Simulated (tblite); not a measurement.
## Run report: C3OS, frequency calculation

C3OS (3-thioxo-1,2-propadien-1-one), SMILES O=C=C=C=S, computed with GFN2-xTB, R-SCC (tblite 0.8.0).

The geometry was optimised with GFN2-xTB.

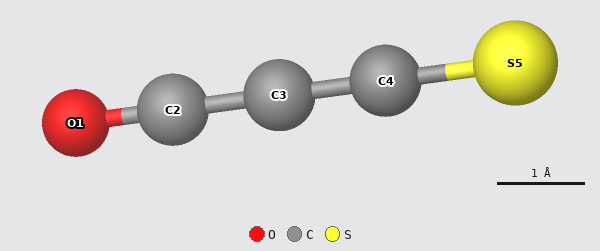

The structure (ball-and-stick view, seen at a tilt; atoms are numbered from 1 in the order of the input).

Key numbers:

| quantity | value |
| --- | --- |
| outcome | converged |
| total energy | −13.667045 hartree |
| largest force | 0.002 eV/Å |
| zero-point energy | 0.018736 hartree |
| dipole moment | 0.49 D |
| wavenumbers, lowest and highest | 125 and 2353 cm⁻¹ |
| hardware | 1 thread of Arm Neoverse V2, 24 GiB of memory available, shared host |
| wall time | 0.95 s |
| peak memory | 0.12 GiB |

Input file (job.py):
```python
"""GFN2-xTB harmonic vibrations with ASE"""
import json
import numpy as np
from ase.io import read
from tblite.ase import TBLite
from ase.units import Hartree
from ase.units import Debye
from ase.vibrations import Infrared
from ase.thermochemistry import IdealGasThermo

atoms = read("molecule.xyz")
start = atoms.get_positions()

atoms.calc = TBLite(method="GFN2-xTB", accuracy=0.01, verbosity=0)
print(f"E: {atoms.get_potential_energy() / Hartree:.6f} Eh")
print(f"Dipole: {np.linalg.norm(atoms.get_dipole_moment()) / Debye:.4f} D")
for a, q in zip(atoms, atoms.get_charges()):
    print(f"{a.symbol}{a.index + 1} {q:+.4f}")
vib = Infrared(atoms, delta=0.005, nfree=2)
vib.run()
vib.summary()
nvib = 3 * len(atoms) - 5
keep = np.sort(np.argsort(np.abs(vib.get_energies()))[-nvib:])  # drop translations and rotations, keep imaginary modes
hnu = vib.get_energies()[keep]
thermo = IdealGasThermo(vib_energies=hnu, potentialenergy=atoms.get_potential_energy(), atoms=atoms, geometry="linear",
                        symmetrynumber=1, spin=0.0, ignore_imag_modes=True)
G = thermo.get_gibbs_energy(temperature=500.0, pressure=101325.0)
H, S = thermo.get_enthalpy(500.0, verbose=False), thermo.get_entropy(500.0, 101325.0, verbose=False)
json.dump(dict(energy=atoms.get_potential_energy(), forces=atoms.get_forces().tolist(), dipole=atoms.get_dipole_moment().tolist(), charges=atoms.get_charges().tolist(),
               symbols=atoms.get_chemical_symbols(), start=start.tolist(), final=atoms.positions.tolist(), hnu=[[e.real, e.imag] for e in hnu], G=G, H=H, S=S, zpe=thermo.get_ZPE_correction(), intensities=vib.intensities[keep].tolist()), open("results.json", "w"))
```

File molecule.xyz:
```
5

O      0.431351    -2.078128     1.337320
C      0.232250    -1.117641     0.719439
C      0.013114    -0.063333     0.040705
C     -0.204807     0.986897    -0.635067
S     -0.471898     2.272216    -1.462397
```

Command:
```bash
python job.py
```

Output:
```
E: -13.667045 Eh
Dipole: 0.4879 D
O1 -0.2035
C2 +0.2704
C3 -0.1072
C4 +0.1026
S5 -0.0623
-------------------------------------
 Mode    Frequency        Intensity
  #    meV     cm^-1   (D/Å)^2 amu^-1
-------------------------------------
  0    0.5i      3.9i     0.0007
  1    0.2i      1.8i     0.0007
  2    0.0i      0.0i     0.0000
  3    0.0       0.0      0.0000
  4    0.0       0.0      0.0000
  5   15.5     124.7      0.0302
  6   15.5     124.9      0.0302
  7   43.3     349.2      0.1975
  8   43.3     349.4      0.1972
  9   57.0     459.9      0.5542
 10   57.0     460.1      0.5544
 11   78.5     632.8      0.0060
 12  166.4    1342.2      3.9278
 13  251.4    2028.1      0.9064
 14  291.7    2352.9     85.1515
-------------------------------------
Zero-point energy: 0.510 eV
Static dipole moment: 0.488 D
Maximum force on atom in `equilibrium`: 0.0023 eV/Å

Enthalpy components at T = 500.00 K:
===============================
Enthalpy components at T = 500.00 K:
===============================
E_pot               -371.899 eV
E_ZPE                  0.510 eV
Cv_trans (0->T)        0.065 eV
Cv_rot (0->T)          0.043 eV
Cv_vib (0->T)          0.183 eV
-------------------------------
U                   -371.099 eV
===============================
(C_v -> C_p)           0.043 eV
-------------------------------
H                   -371.056 eV
===============================

Entropy components at T = 500.00 K and P = 101325.0 Pa:
=================================================
{"":15s}{"S":13s}     {"T*S:13s}
S_trans (1 bar)    0.0018125 eV/K        0.906 eV
S_rot              0.0008534 eV/K        0.427 eV
S_elec             0.0000000 eV/K        0.000 eV
S_vib              0.0007214 eV/K        0.361 eV
S (1 bar -> P)    -0.0000011 eV/K       -0.001 eV
-------------------------------------------------
S                  0.0033861 eV/K        1.693 eV
=================================================

Free energy components at T = 500.00 K and P = 101325.0 Pa:
=======================
    H       -371.056 eV
 -T*S         -1.693 eV
-----------------------
    G       -372.749 eV
=======================
```

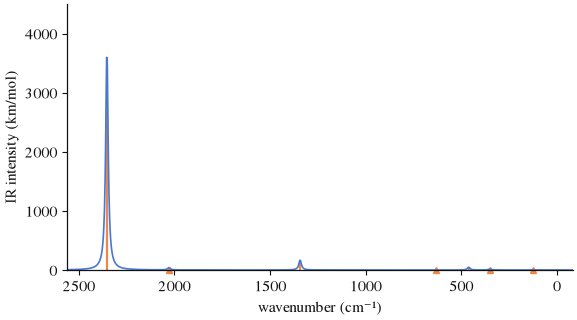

Harmonic infrared spectrum, unscaled: sticks (degenerate modes added up, dark ones marked on the axis) with a Lorentzian envelope of 16 cm⁻¹ full width, scaled to the tallest stick. 10 modes from 125 to 2353 cm⁻¹, none imaginary. The strongest line is at 2353 cm⁻¹ (3598 km/mol). All modes, in cm⁻¹ (km/mol): 125 (1.3), 125 (1.3), 349 (8.3), 349 (8.3), 460 (23), 460 (23), 633 (0.3), 1342 (166), 2028 (38), 2353 (3598).
